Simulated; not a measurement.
Consider MnO2 (1T sheet).

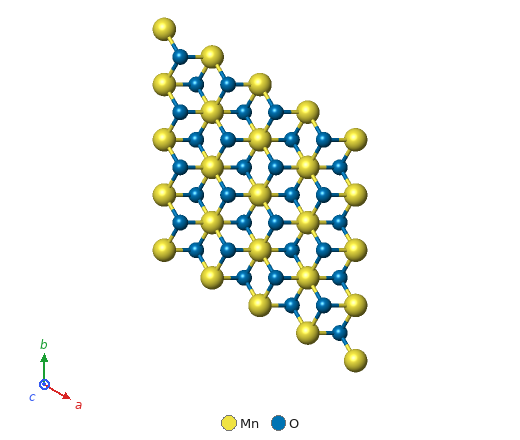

The structure (manganese yellow, oxygen blue). 4×4×1 cells are drawn. Some periodic images of atoms are drawn too.

The cell holds 3 atoms: 1 Mn and 2 O. Cell: a = 2.735 Å, b = 2.735 Å, c = 28.557 Å, α = 90.0°, β = 90.0°, γ = 120.0°. Vacuum lies along c.

```xyz
3
Lattice="0.0000 1.9338 1.9338 1.9338 -1.9338 0.0000 16.4876 16.4876 -16.4876" Properties=species:S:1:pos:R:3
Mn    5.3055    5.3055   -5.3055
O     7.1704    5.2366   -5.2366
O     5.3744    5.3744   -3.4406
```

The structure was relaxed with PBEsol. The structure was generated from a model, not taken from a measurement. The runs that relaxed it are not among those shown. The program's search for lower electronic states was switched off, so nothing shows that the state found is the lowest. PAW set soft_2, made with PBE.

A constrained-RPA run (non-magnetic PBEsol; Mn d + anion p, bands v8 to c3, 6×6×1 mesh, medium accuracy) builds 11 functions on bands 11 eV wide, with 15.0 electrons in the window. The bare on-site interaction is 23.4 eV and the bare J 0.83 eV.

**Question.** What U and J survive the screening?

On the Mn d shell, U = 13.37 eV (57 % of the bare value), U′ = 11.98 eV, J = 0.70 eV.

The parent state is non-magnetic and the interaction static (zero frequency); U depends on the window and the orbitals, so it belongs to this model alone. A window that holds the anion p bands defines a model with explicit ligands; its U belongs to that model and is not the U of DFT+U.

Measured cost: 2.6 min on 8 threads of Arm Neoverse V2, shared host (SCF and constrained RPA, PBEsol, MnO2, 3 atoms, k-mesh 9×9×1, cutoff 420 eV, screening k-mesh 6×6×1).

[Paths, hosts, dates, memory and timing lines, banners, echoed tables and standing remarks are left out of the program output.]

[Logs are printed without paths, hosts, clocks, repeated set-up lines and the standing remarks that a program may print on its own settings, such as how far it seeks lower states.]

[Runs of the session that timed out or met a known fault of the program may be left out.]

[Hosts, paths, dates, database ids (printed as entryN), source tags and the programs' standing remarks are cut or masked in the printed files.]
